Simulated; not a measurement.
# Ga2Se2 bilayer (AB) in a perpendicular field, part 2 of 3

What dipole does a perpendicular field induce in the Ga2Se2 bilayer (AB), and does the gap follow? A positive field points along +c.

Plane-wave DFT, PBE-D3(BJ), built-in PAW.

So far. Step 2 (Relaxation): The lattice constant a goes from 3.822 to 3.771 Å.

## 3. Atoms held, field 0, start network

A sawtooth potential applies the field, turning back in the middle of the vacuum. With the dipole correction the typed value is the field outside the slab. The induced dipole is small, so the SCF threshold is tight.

The cell differs from the one that the last finished run ended in (c 55.438 → 30.758 Å).

Input file input.yaml:

```yaml
crystal:
  lattice:
    - [3.7709547562, 0.0, 0.0]
    - [-1.8854773781, 3.2657426154, 0.0]
    - [0.0, 0.0, 30.7581273445]
  atoms:
    - { symbol: Se, position: [0.3333333333, 0.6666666667, 0.29260559] }
    - { symbol: Ga, position: [0.0, 0.0, 0.3309925961] }
    - { symbol: Ga, position: [0.0, 0.0, 0.4104808846] }
    - { symbol: Se, position: [0.3333333333, 0.6666666667, 0.4487504587] }
    - { symbol: Se, position: [0.6666666667, 0.3333333333, 0.5512155871] }
    - { symbol: Ga, position: [0.3333333333, 0.6666666667, 0.5895236215] }
    - { symbol: Ga, position: [0.3333333333, 0.6666666667, 0.6690083196] }
    - { symbol: Se, position: [0.6666666667, 0.3333333333, 0.70739441] }
kpoints:
  mp_grid: { grid: [12, 12, 1] }
  band_path:
    path: [[0, 0, 0], [0.5, 0, 0], [0.33333333, 0.33333333, 0], [0, 0, 0]]
    npoints: 16
hamiltonian:
  xc: pbe
  dispersion: d3bj
scf:
  occupations: { method: fermi_dirac, width: 0.02585 }
  convergence: { dr2_threshold: 1.0e-10 }
efield:
  axis: 3
  dipole_correction: true
  ramp_position: 0.97
  ramp_width: 0.06
  amplitude: 0
output:
  dos: { projected: true, e_range: [-6, 5] }
  write_potential: true
  write_density: true
  volumetric_format: npy
  elf: true
```

Started as:

```sh
$ dft run input.yaml --threads 4 --pin off --max-ram 8192MiB --backend cpu --events-out ev --progress --plain --runs-dir out
```

Numbers of over 12 decimals in the logs are rounded to 6 here.

Output:

```text
[...]
Crystal: 8 atoms, lattice volume = 378.785 Å³
Basis set: ecut = 420 eV, 7375 PW (Γ)
Bands: 70, of which v1, the nominal top of the filled ones, is band 58 counted from 1 (57 counted from 0)
Symmetry: 6 space group operations
[...]
k-points: 19 of 144 (time reversal used)
[...]
SCF iter   1: F=—  HF=-37015.120689 eV  |F-HF|=—  |Δ(HF+E_count)|=         —  Δρ=1.36e-3  dr2=1.37e-2  ethr=1.77e-3  p=-0.003 e·Å  D=-1.64e-3 V/Å  ΔV_dip=0.05 eV  dr2_dipole=4.88e-4  V_vac-E_F(+/−)=4.82/4.77 eV  ⟨swp⟩=7.1  Hψ=5207  notcnv=0  defer=6
efield: sawtooth ramp at fractional position 0.9700 (set: `efield.ramp_position`, or a place that a band, a saddle search or an elastic batch's reference lends), width 0.0600; the density the first Hamiltonian is built on has a dipole p = -0.003 e·Å; the dipole correction subtracts the counter field D = -1.64e-3 V/Å, which shifts the + side's vacuum level by +0.05 eV against the − side's; the planar-averaged density in the ramp window peaks in size at 6.4e-6 e/Å³
[...]
SCF iter   2: F=—  HF=-37015.116685 eV  |F-HF|=—  |Δ(HF+E_count)|=   4.00e-3  Δρ=8.80e-4  dr2=1.07e-2  ethr=1.18e-5  p=0.007 e·Å  D=3.25e-3 V/Å  ΔV_dip=-0.10 eV  dr2_dipole=6.69e-4  V_vac-E_F(+/−)=4.61/4.71 eV  ⟨swp⟩=2.0  Hψ=2351  notcnv=0  defer=138
[...]
SCF iter  12: F=-37015.115634 eV  HF=-37015.115634 eV  |F-HF|=9.46e-11  |Δ(HF+E_count)|=  3.35e-10  Δρ=1.12e-7  dr2=8.72e-11  ethr=1.00e-12  p=0.002 e·Å  D=8.06e-4 V/Å  ΔV_dip=-0.02 eV  dr2_dipole=1.86e-13  V_vac-E_F(+/−)=4.66/4.68 eV  ⟨swp⟩=9.8  Hψ=5527  notcnv=0
SCF 1 converged in 12 iterations: F = -37015.115634 eV  dr2 = 8.72e-11
[...]
NSCF: frozen V_eff on 49 k-points
efield: sawtooth ramp at fractional position 0.9700 (kept from the solve that this one continues, or follows in the run), width 0.0600; the density the first Hamiltonian is built on has a dipole p = 0.002 e·Å; the dipole correction subtracts the counter field D = 8.06e-4 V/Å, which shifts the + side's vacuum level by -0.02 eV against the − side's; the planar-averaged density in the ramp window peaks in size at 3.3e-6 e/Å³
[...]
SCF converged after 12 iterations
Free energy (F): -37015.115634 eV
[...]
Internal energy: -37015.115634 eV  (E = F + TS)
E sigma→0 (E₀):  -37015.115634 eV
Fermi energy:    1.735380 eV
Dipole field:    D = 0.000807 V/Å  (p = 0.001689 e·Å, saw-weighted, corrected)
Work function:   Φ+ = 4.6586 eV   Φ− = 4.6835 eV
Levels:          The Fermi level and band energies are counted from a zero that moves with the ramp; work functions are not
[...]
--- Band table (eV; the first three rows and the last of 19) ---
  k-point 0: bands = [... 54 lower, 0.1370, 0.1857, 0.1857, 0.9073, 2.4603, 3.0110, 3.5754, 3.6070, ... 8 higher]
  k-point 1: bands = [... 54 lower, 0.0296, 0.0866, 0.3244, 0.9578, 2.9801, 3.3720, 4.0040, 4.0435, ... 8 higher]
  k-point 2: bands = [... 54 lower, -0.2375, -0.1647, 0.3789, 0.8684, 3.6047, 3.7436, 3.9478, 4.0790, ... 8 higher]
  k-point 18: bands = [... 54 lower, -1.0582, -0.9595, -0.8431, -0.7025, 3.0969, 3.1913, 3.9180, 3.9536, ... 8 higher]
```

Wall time 57 s (4 threads of Intel Xeon at 2.50GHz (Skylake/Cascade Lake), shared host); peak memory 1.5 GiB; 3.4 min of CPU time.

Reading the cycles: dr2 is the Hartree energy of the density residual (eV), the measure of convergence; HF is the Harris–Foulkes estimate of the energy, which meets the free energy F at convergence.

This step gave:

* gap on the k-mesh: 1.502 eV
* dipole along the normal: 0.001689 e·Å
* gap along the path: 1.503 eV
* smallest direct gap along the path: 1.553 eV
* step between the vacuum levels: -0.02481 eV
* ionisation energy, upper face: 5.437 eV
* electron affinity, upper face: 3.934 eV
* ionisation energy, lower face: 5.462 eV
* gap, the smaller of path and mesh: 1.502 eV

The electron's electrostatic potential energy less the Fermi level oscillates, so the rows of the table below give means over windows of 2.5 Å about each position, cut where the curve ends. Its maxima inside the range that stand out by 2 % of the span (Å: eV): 11.4: -2.03, 15.4: 0.806, 19.4: -2.05. Its minima: 9.7: -4.20, 13.2: -4.24, 17.5: -4.26, 21.1: -4.23.

Running mean over a fixed 2.7 Å (it still follows the layers) of the planar mean; the ramp of the sawtooth is left out. Electron's electrostatic potential energy less the Fermi level against z; means over each step:

| z (Å) | electron's electrostatic potential energy less the Fermi level (eV) |
| --- | --- |
| 5.0 | 4.67 |
| 7.5 | 2.08 |
| 10.0 | -3.21 |
| 12.5 | -3.15 |
| 15.0 | -0.359 |
| 17.5 | -3.13 |
| 20.0 | -2.88 |
| 22.5 | -0.282 |
| 25.0 | 4.54 |
| 27.5 | 4.66 |

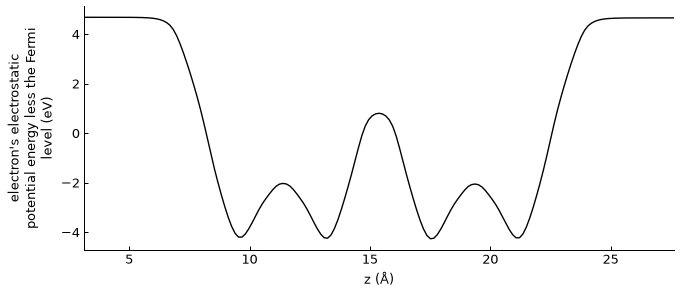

Electron's electrostatic potential energy less the Fermi level, plotted against z.

The density of states has structure finer than the step of the table below, so its rows give means over 0.5 eV, whole bins alone (the curve runs from -6 to 2.71 eV). Peaks (eV: height): -4.81: 9.62, -4.43: 12.1, -3.44: 9.80, -2.88: 11.7, -2.64: 16.7, -2.39: 9.05, 2.19: 12.3.

Density of states against energy, zero at the Fermi level of the run, which the smearing sets inside the gap; means over each step:

| energy (eV) | density of states (states/eV a cell) |
| --- | --- |
| -5.5 | 0.953 |
| -5.0 | 1.73 |
| -4.5 | 4.90 |
| -4.0 | 3.96 |
| -3.5 | 6.38 |
| -3.0 | 7.75 |
| -2.5 | 8.23 |
| -2.0 | 4.70 |
| -1.5 | 2.71 |
| -1.0 | 1.07 |
| -0.5 | 0 |
| 0.0 | 0 |
| 0.5 | 2.3e-4 |
| 1.0 | 0.829 |
| 1.5 | 5.39 |
| 2.0 | 7.79 |

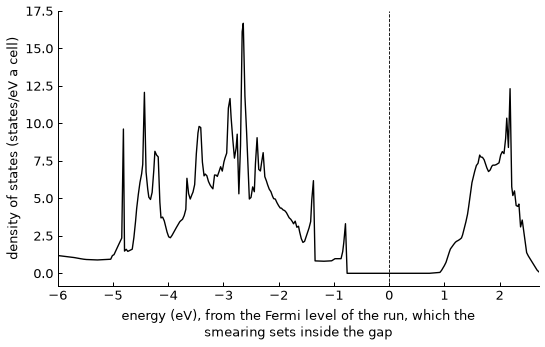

Density of states against energy.

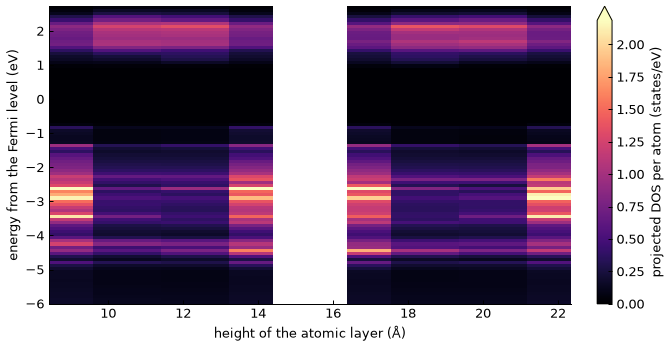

Projected DOS per atom over height of the atomic layer and energy from the Fermi level. Layers: Se Ga Ga Se Se Ga Ga Se from below.

Electronic bands along the path, in eV, zero at the Fermi level of the run, which the smearing sets inside the gap:

| point | band 55 | band 56 | band 57 | band 58 | band 59 | band 60 | band 61 | band 62 |
| --- | --- | --- | --- | --- | --- | --- | --- | --- |
| Γ | -1.60 | -1.55 | -1.55 | -0.83 | 0.72 | 1.28 | 1.84 | 1.87 |
| M | -2.82 | -2.72 | -2.47 | -2.34 | 0.93 | 1.03 | 1.31 | 1.41 |
| K | -2.79 | -2.69 | -2.58 | -2.44 | 1.36 | 1.46 | 2.18 | 2.22 |
| Γ | -1.60 | -1.55 | -1.55 | -0.83 | 0.72 | 1.28 | 1.84 | 1.87 |

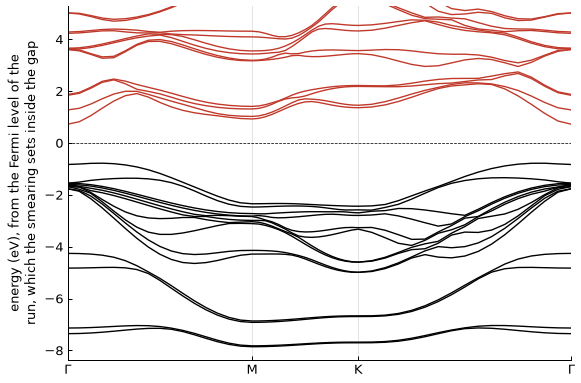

Electronic bands along the path; lines of filled and empty bands in two colours.

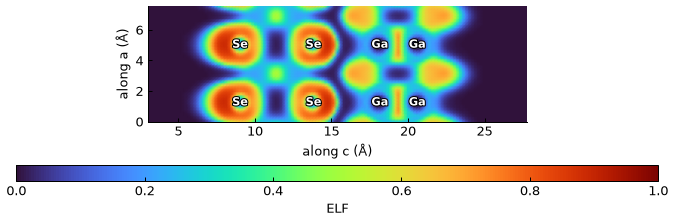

ELF in the ca plane at fractional y = 0.667, with atoms of Se and Ga within 0.2 Å of it. It is the smooth field of the valence electrons, not physical close to the nuclei. The far vacuum is left out of the map.

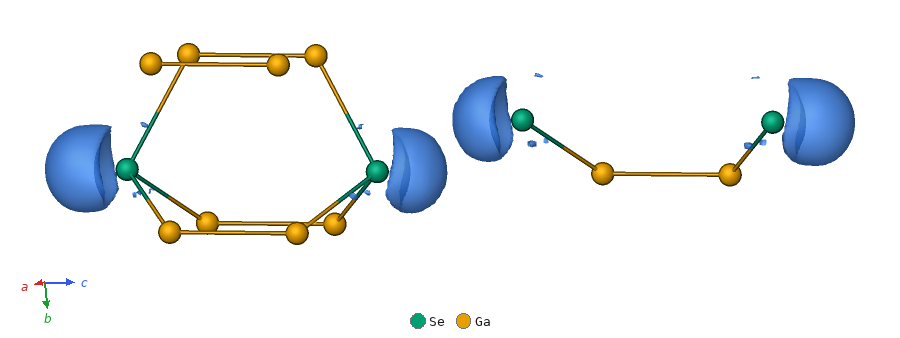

Surface of ELF = 0.81.

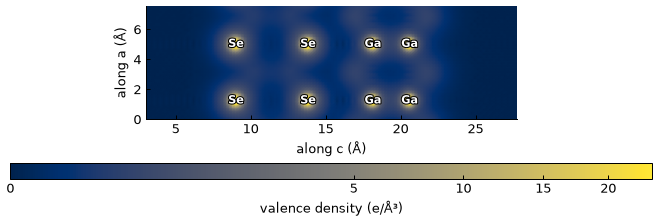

Valence density in the ca plane at fractional y = 0.667, with atoms of Se and Ga within 0.2 Å of it. It is the smooth field of the valence electrons, not physical close to the nuclei. The colour scale is stretched toward low values. The far vacuum is left out of the map.

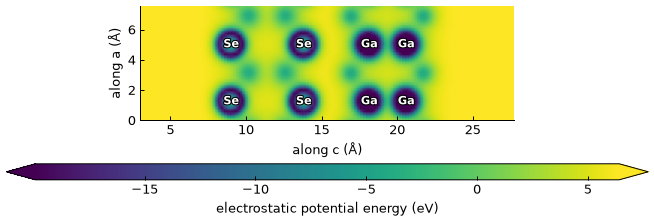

Electrostatic potential energy in the ca plane at fractional y = 0.667, with atoms of Se and Ga within 0.2 Å of it. With pseudopotentials it is smooth inside the atoms' cores, unlike the true potential. The far vacuum is left out of the map.

The gap is 1.50 eV, with the valence edge 5.44 eV and the conduction edge 3.93 eV under the upper vacuum level.

## 4. Atoms held, field 0.1 V/Å

input.yaml, as its differences from that of step 3:

```diff
@@ -28,7 +28,6 @@
   dipole_correction: true
-  ramp_position: 0.97
-  ramp_width: 0.06
-  amplitude: 0
+  ramp_position: 0.9642
+  ramp_width: 0.0715
+  amplitude: 0.1
 output:
-  dos: { projected: true, e_range: [-6, 5] }
   write_potential: true
@@ -36,2 +35 @@
   volumetric_format: npy
-  elf: true
```

Output:

```text
[...]
Crystal: 8 atoms, lattice volume = 378.785 Å³
Basis set: ecut = 420 eV, 7375 PW (Γ)
Bands: 70, of which v1, the nominal top of the filled ones, is band 58 counted from 1 (57 counted from 0)
Symmetry: 6 space group operations
[...]
k-points: 19 of 144 (time reversal used)
[...]
k-point 0: bands = [... 54 lower, 0.1227, 0.2151, 0.2151, 0.9101, 2.4545, 3.0161, 3.5415, 3.6397, ... 8 higher]
  k-point 1: bands = [... 54 lower, 0.0174, 0.1129, 0.3221, 0.9606, 2.9725, 3.3787, 3.9729, 4.0736, ... 8 higher]
  k-point 2: bands = [... 54 lower, -0.2481, -0.1429, 0.3758, 0.8714, 3.5931, 3.7452, 3.9473, 4.0878, ... 8 higher]
  k-point 18: bands = [... 54 lower, -1.0662, -1.0181, -0.7829, -0.7091, 3.1333, 3.1468, 3.9044, 3.9726, ... 8 higher]
[key lines of the parts left out:]
SCF converged after 15 iterations
Free energy (F): -37015.120426 eV
Fermi energy:    1.733901 eV
Dipole field:    D = 0.044983 V/Å  (p = 0.094163 e·Å, saw-weighted, corrected)
```

The job ended after 60 s (4 threads; peak memory 1.3 GiB; 3.5 min of CPU time).

The dipole is 0.0942 e·Å, 0.0925 e·Å from its value without field, and the gap 1.494 eV.

## 5. Atoms held, field -0.1 V/Å

input.yaml, as its differences from that of step 4:

```diff
@@ -30,3 +30,3 @@
   ramp_width: 0.0715
-  amplitude: 0.1
+  amplitude: -0.1
 output:
```

Output:

```text
[...]
Crystal: 8 atoms, lattice volume = 378.785 Å³
Basis set: ecut = 420 eV, 7375 PW (Γ)
Bands: 70, of which v1, the nominal top of the filled ones, is band 58 counted from 1 (57 counted from 0)
Symmetry: 6 space group operations
[...]
k-points: 19 of 144 (time reversal used)
[...]
k-point 0: bands = [... 54 lower, 0.1204, 0.2382, 0.2382, 0.9109, 2.4540, 3.0149, 3.5263, 3.6580, ... 8 higher]
  k-point 1: bands = [... 54 lower, 0.0137, 0.1349, 0.3183, 0.9635, 2.9691, 3.3807, 3.9548, 4.0936, ... 8 higher]
  k-point 2: bands = [... 54 lower, -0.2542, -0.1228, 0.3691, 0.8774, 3.5785, 3.7575, 3.9314, 4.1046, ... 8 higher]
  k-point 18: bands = [... 54 lower, -1.0634, -0.9027, -0.9018, -0.6790, 3.0441, 3.2482, 3.8618, 4.0033, ... 8 higher]
[key lines of the parts left out:]
SCF converged after 15 iterations
Free energy (F): -37015.120089 eV
Fermi energy:    1.735280 eV
Dipole field:    D = -0.043369 V/Å  (p = -0.090784 e·Å, saw-weighted, corrected)
```

The job ended after 61 s (4 threads; peak memory 1.3 GiB; 3.5 min of CPU time).

The dipole is -0.0908 e·Å, -0.0925 e·Å from its value without field, and the gap 1.490 eV.

## 6. Single point, field 0.2 V/Å

input.yaml, as its differences from that of step 5:

```diff
@@ -30,3 +30,3 @@
   ramp_width: 0.0715
-  amplitude: -0.1
+  amplitude: 0.2
 output:
```

Output:

```text
[...]
Crystal: 8 atoms, lattice volume = 378.785 Å³
Basis set: ecut = 420 eV, 7375 PW (Γ)
Bands: 70, of which v1, the nominal top of the filled ones, is band 58 counted from 1 (57 counted from 0)
Symmetry: 6 space group operations
[...]
k-points: 19 of 144 (time reversal used)
[...]
k-point 0: bands = [... 54 lower, 0.1336, 0.2784, 0.2784, 0.9192, 2.4371, 3.0295, 3.4866, 3.6943, ... 8 higher]
  k-point 1: bands = [... 54 lower, 0.0244, 0.1737, 0.3117, 0.9717, 2.9477, 3.3989, 3.9168, 4.1287, ... 8 higher]
  k-point 2: bands = [... 54 lower, -0.2491, -0.0867, 0.3604, 0.8861, 3.5516, 3.7515, 3.9393, 4.1246, ... 8 higher]
  k-point 18: bands = [... 54 lower, -1.0889, -1.0773, -0.7222, -0.6987, 3.0744, 3.1931, 3.8567, 4.0253, ... 8 higher]
[key lines of the parts left out:]
SCF converged after 15 iterations
Free energy (F): -37015.134467 eV
Fermi energy:    1.731020 eV
Dipole field:    D = 0.089177 V/Å  (p = 0.186673 e·Å, saw-weighted, corrected)
```

Wall time 64 s (4 threads); peak memory 1.3 GiB.

The dipole is 0.187 e·Å, 0.185 e·Å from its value without field, and the gap 1.465 eV.

(Part 2 of 3 ends here.)

[Logs are printed without paths, hosts, clocks, repeated set-up lines and the standing remarks that a program may print on its own settings, such as how far it seeks lower states.]

[Hosts, paths, dates, database ids (printed as entryN), source tags and the programs' standing remarks are cut or masked in the printed files.]

[Maps of the electrostatic potential energy from the program leave out the sawtooth potential of an applied field or a dipole correction, so their vacuum need not be flat; planar profiles and work functions include it.]
